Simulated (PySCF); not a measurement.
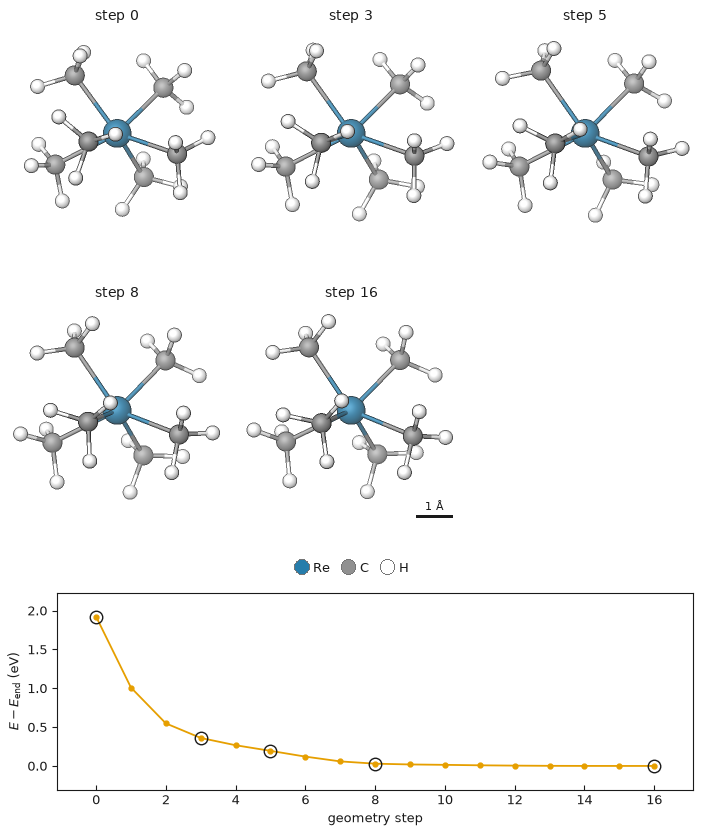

Frames of a relaxation of C$_{6}$H$_{18}$Re (charge +1), marked on the history of the run. The picture is a ball-and-stick view, seen at a tilt.

Level of theory: RKS PBE, Re def2-SVP with ECP60, C def2-SVP, H def2-SVP; non-relativistic Hamiltonian with scalar-relativistic core potentials; density fitting in PySCF 2.14.0. (symmetry kept (C3h))

> Describe the path.

After 16 geometry steps the energy has fallen by 1.923 eV. Largest force component: 1.5 eV/Å at the start, 0.008 eV/Å at the end. The largest moves after the best rigid fit, 0.65 Å, are those of H atoms. Largest moves by element: H 0.65 Å, C 0.16 Å. Re stays in place. Some distances before and after: C–Re 2.014 → 2.130 Å, C–H 1.090 → 1.105 Å. Bond angles that change, for instance: Re–C–H 109.5° → 114.9°, C–Re–C 82.6° → 80.0°, Re–C–H 109.5° → 107.3°. Among other motions, groups turn about C–Re by about 30°, C–Re by about 30°, C–Re by about 30°. Cost: 3.5 min on 4 threads of Arm Neoverse V2 (shared host), peak memory 2.9 GiB. From step 0 to 3: H atoms move most (0.22 Å), energy −1.562 eV. From step 3 to 5: H atoms move most (0.14 Å), energy −0.166 eV. From step 5 to 8: H atoms move most (0.21 Å), energy −0.165 eV. From step 8 to 16: H atoms move most (0.14 Å), energy −0.029 eV.

| step | E − E(0), eV | largest force component, eV/Å |
| --- | --- | --- |
| 0 | 0.0000 | 1.5294 |
| 1 | -0.9138 | 0.6540 |
| 2 | -1.3747 | 0.2514 |
| 3 | -1.5622 | 0.2100 |
| 4 | -1.6562 | 0.1696 |
| 5 | -1.7283 | 0.1833 |
| 6 | -1.8028 | 0.1603 |
| 7 | -1.8642 | 0.1383 |
| 8 | -1.8937 | 0.1628 |
| 9 | -1.9036 | 0.1051 |
| 10 | -1.9087 | 0.0914 |
| 11 | -1.9146 | 0.0290 |
| 12 | -1.9186 | 0.0442 |
| 13 | -1.9213 | 0.0359 |
| 14 | -1.9225 | 0.0415 |
| 15 | -1.9228 | 0.0115 |
| 16 | -1.9228 | 0.0080 |
